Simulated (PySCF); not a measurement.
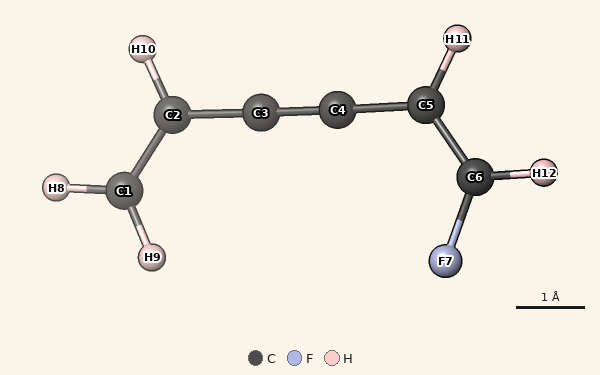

Fig. 1: The structure (ball-and-stick view, seen at a tilt; atoms are numbered from 1 in the order of the input).

Run report: C6H5F, core-level calculation

System: C6H5F.
Method: delta-SCF UKS SCAN, pcX-1 on the ionised atom, pcseg-1 elsewhere, spin-free X2C (PySCF 2.14.0).

Figures and captions count atoms from 1; the log counts them from 0 in places.

### The input
```
{"job": {"kind": "xps", "basis": "pcX-1"}, "charge": 0, "multiplicity": 1}
C      2.753424     0.675809     0.433511
C      2.036341    -0.458730     0.384136
C      0.630293    -0.515024     0.208907
C     -0.578347    -0.576409     0.058001
C     -1.977798    -0.670505    -0.114917
C     -2.796803     0.379250    -0.271163
F     -2.365473     1.627074    -0.278628
H      3.836573     0.646101     0.571067
H      2.277006     1.654547     0.337598
H      2.548680    -1.423572     0.483860
H     -2.442063    -1.661527    -0.124653
H     -3.878828     0.295085    -0.404700
```

The first line tells a small driver script what to run in PySCF; the rest is the geometry in Å.

Machine: 1 CPU thread, shared host.

Launch command:
```bash
OMP_NUM_THREADS=1 python <driver script> task.json out
```

### Log
```
ground state, core basis on atom 0 (C), 133 functions
  cycle   1  E = -331.26777300  |g| = 5.25e-01
  cycle   2  E = -331.16075419  |g| = 8.07e-01
  cycle   3  E = -331.31547872  |g| = 2.50e-01
  cycle   4  E = -331.33362033  |g| = 9.52e-02
  cycle   5  E = -331.33547414  |g| = 4.44e-02
  cycle   6  E = -331.33594059  |g| = 1.59e-02
  cycle   7  E = -331.33599238  |g| = 4.32e-03
  cycle   8  E = -331.33599859  |g| = 8.49e-04
  cycle   9  E = -331.33599744  |g| = 7.11e-04
  cycle  10  E = -331.33599777  |g| = 1.58e-04
  E(ground) = -331.34301476 Eh
hole in C 1s of atom 0
[... 163 cycles left out ...]
  cycle  20  E = -305.84936758  |g| = 6.38e-04
  cycle  21  E = -305.84936729  |g| = 6.18e-04
  cycle  22  E = -305.84938202  |g| = 6.90e-04
  cycle  23  E = -305.84938807  |g| = 5.31e-04
  cycle  24  E = -305.84938799  |g| = 5.34e-04
  cycle  25  E = -305.84936555  |g| = 3.15e-03
  cycle  26  E = -305.84936871  |g| = 3.02e-03
  cycle  27  E = -305.84938334  |g| = 1.85e-03
  cycle  28  E = -305.84938878  |g| = 1.36e-03
  cycle  29  E = -305.84939306  |g| = 3.88e-04
  E(ion) = -305.86407778 Eh   <S^2> = 0.7846   hole on atom = 1.000   binding energy = 693.287 eV
```

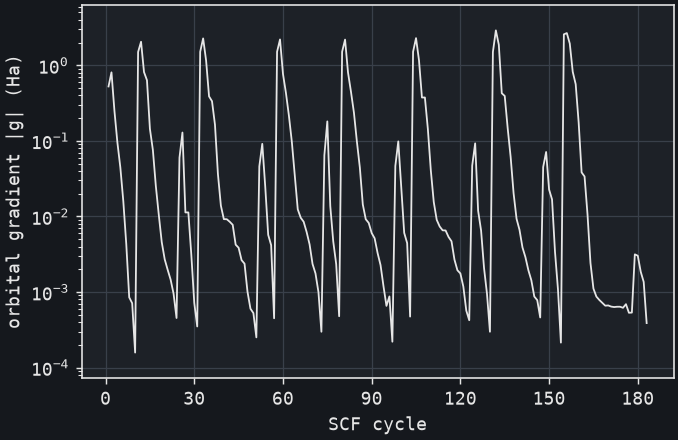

Fig. 2: Convergence of the self-consistent field: orbital gradient |g| against the SCF cycle. All cycles printed in the log are drawn one after another.

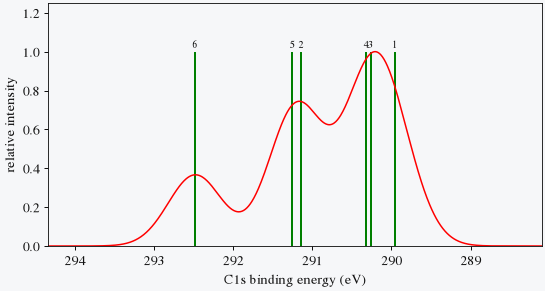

Fig. 3: C1s binding energies by ΔSCF of the atoms computed, labelled by atom number, with a Gaussian envelope of 0.8 eV full width. They run from 289.96 eV (atom 1) to 292.48 eV (atom 6).

### Key numbers

| quantity | value |
| --- | --- |
| outcome | converged |
| wall time | 48 s |
| peak memory | 0.48 GiB |

### Notes

The core-hole state is spin-contaminated.

Hardware used: one thread of Arm Neoverse V1. The machine was shared with other jobs.
